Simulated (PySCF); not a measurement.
C4H12FNSi3

Input

```
{"job": {"kind": "nmr", "xc": "PBE0", "basis": "pcSseg-1"}, "charge": 0, "multiplicity": 1}
C     -3.604640    -0.170846    -0.217515
C     -2.306251     0.587590     0.085396
C     -2.276681     0.917128     1.490523
N     -2.262633     1.147473     2.610416
C     -1.064373    -0.237326    -0.273733
Si     0.585914     0.718631    -0.110776
Si     2.350720    -0.759420    -0.440158
Si     4.448420     0.050200     0.064274
F      4.374745     1.643032    -0.217839
H     -3.670448    -0.381091    -1.283152
H     -4.472307     0.416536     0.077041
H     -3.626215    -1.113696     0.326256
H     -2.298728     1.529368    -0.477569
H     -1.041789    -1.126834     0.359653
H     -1.179983    -0.593065    -1.299842
H      0.518702     1.800648    -1.106519
H      0.601130     1.364050     1.206287
H      2.142069    -1.993649     0.340242
H      2.339831    -1.253557    -1.830732
H      5.574454    -0.365649    -0.766397
H      4.859142    -0.007878     1.463673
```

Run with:

```sh
OMP_NUM_THREADS=1 python probes_run.py task.json out
```

Geometry: GFN2-xTB.

Computed with PBE0/pcSseg-1, SCF density, gas phase, non-relativistic in PySCF.

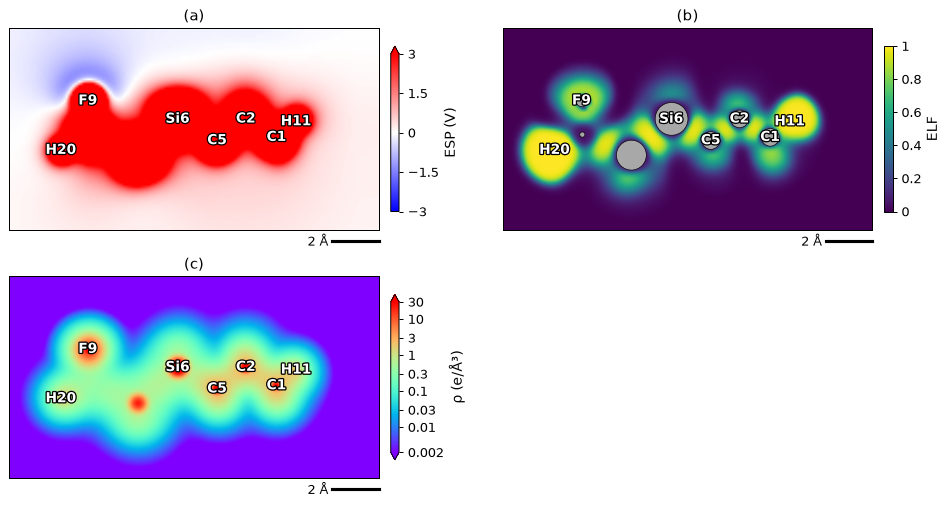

Figure 1. (a) molecular electrostatic potential; (b) electron localisation function; (c) electron density on the plane of atoms C2, C5 and Si6. Grey discs cover the atomic cores in the ELF map.

What does the map show?

Answer.
- Atoms in the plane: C, Si, F and H.
- C–Si (1.91 Å): ρ is about 0.89 e/Å³ halfway; the ELF peaks at about 0.95 between the atoms (localised, covalent bonding).
- C–H (1.09 Å): the density is about 2 e/Å³ at the midpoint; the ELF climbs to about 1 towards the hydrogen, as it does in any bond to H: an ordinary covalent bond to hydrogen.
- C–C (1.53 Å): ρ is about 1.6 e/Å³ halfway; the ELF peaks at about 0.95 between the atoms: a shared electron pair.
- The ELF also peaks beside F9, away from the bonds: lone-pair regions.
- In this plane, outside the dense part of the molecule, the potential is most negative (−1.3 V) near F9.

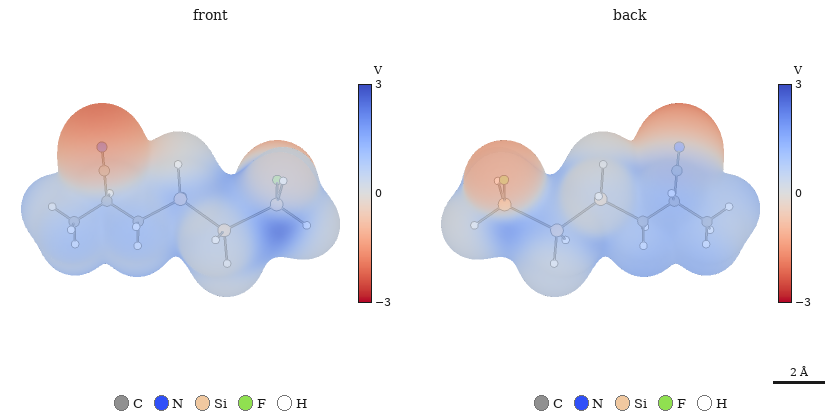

Figure 2. The electrostatic potential painted on the density surface at 0.002 e/bohr³, seen from the front and from behind; red is negative and blue positive.

Describe the electrostatic potential map.

Answer. The most negative region (about −1.9 V) lies over N4, the most positive (about +2.0 V) over Si8. N4 is a likely acceptor of a hydrogen bond.

Cost: the PBE0/pcSseg-1 NMR shielding run behind this (21 atoms in its input) took 4.4 min (wall time) on one thread of Intel Xeon at 2.5 GHz, with a peak memory of 1.1 GiB. The host was shared with other jobs, which can slow a run.
